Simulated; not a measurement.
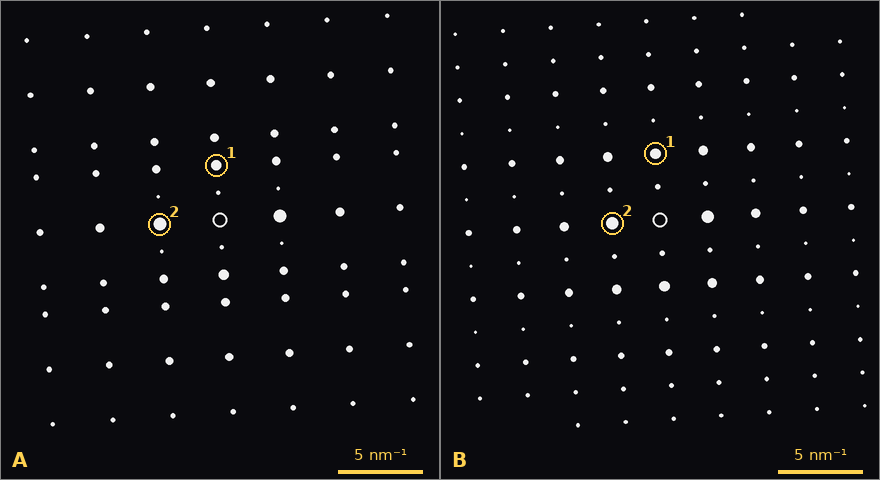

Kinematic electron diffraction patterns (120 kV, B = 0.5 Å², same scale) along [1-10] of the run's own cell, for the start and the end of one relaxation of Cs3Zn with the program, DFT PBE, scalar-relativistic, plane waves, PAW. k mesh 6×6×6. The start is a generated model structure, and the relaxation ends in the nearest stationary point of its symmetry, not necessarily the ground state. Spot 1 is -2 -2 0 and spot 2 is 0 0 -2 in both.

Start structure:

```yaml
crystal:
  lattice:
    - [10.06469, 0.00000, 0.00000]
    - [-5.03234, 8.71627, 0.00000]
    - [0.00000, 0.00000, 6.97228]
  atoms:
    - { symbol: Cs, position: [0.81775, 0.63550, 0.25000] }
    - { symbol: Cs, position: [0.18225, 0.81775, 0.75000] }
    - { symbol: Cs, position: [0.36450, 0.18225, 0.25000] }
    - { symbol: Cs, position: [0.18225, 0.36450, 0.75000] }
    - { symbol: Cs, position: [0.81775, 0.18225, 0.25000] }
    - { symbol: Cs, position: [0.63550, 0.81775, 0.75000] }
    - { symbol: Zn, position: [0.33333, 0.66667, 0.25000] }
    - { symbol: Zn, position: [0.66667, 0.33333, 0.75000] }
```

### Which pattern belongs to the start structure, and which to the relaxed one?

B is the start: its cell gives d(1) = 2.516 Å, d(2) = 3.486 Å and an angle of 90.0°. A is the relaxed structure, with d(1) = 3.041 Å (+20.9 %), d(2) = 2.775 Å (-20.4 %) and 90.0°.

### Name reflections whose intensity changes strongly on relaxation.

4 4 0, 4 4 2, 4 4 4 fade out of sight; 3 3 0 goes from 0.17 to 22 % of the strongest spot; 3 3 2 goes from 0.14 to 14 % of the strongest spot; 5 5 0 goes from 1.1 to 17 % of the strongest spot.

### Summarise the relaxation behind the change.

The volume changed by +16.3 % to 88.91 Å³ an atom; with the mean shift removed, the atoms moved by up to 0.38 Å relative to the cell; the space group stayed P6_3/mmc (No. 194); the free energy fell by 15 meV an atom. Relaxed cell: a = 12.164 Å, b = 12.164 Å, c = 5.551 Å, α = 90.00°, β = 90.00°, γ = 120.00°.

The PBE cell relaxation behind this (8 atoms in its input) took 22 min of wall time on one thread of Arm Neoverse V1, with a peak memory of 1.2 GiB. The command was `dft run input.yaml --threads 1 --pin off --max-ram 2560MiB --backend cpu --events-out ev --progress --plain --runs-dir out`. The host was shared, so the time is rough. The program was a development build.
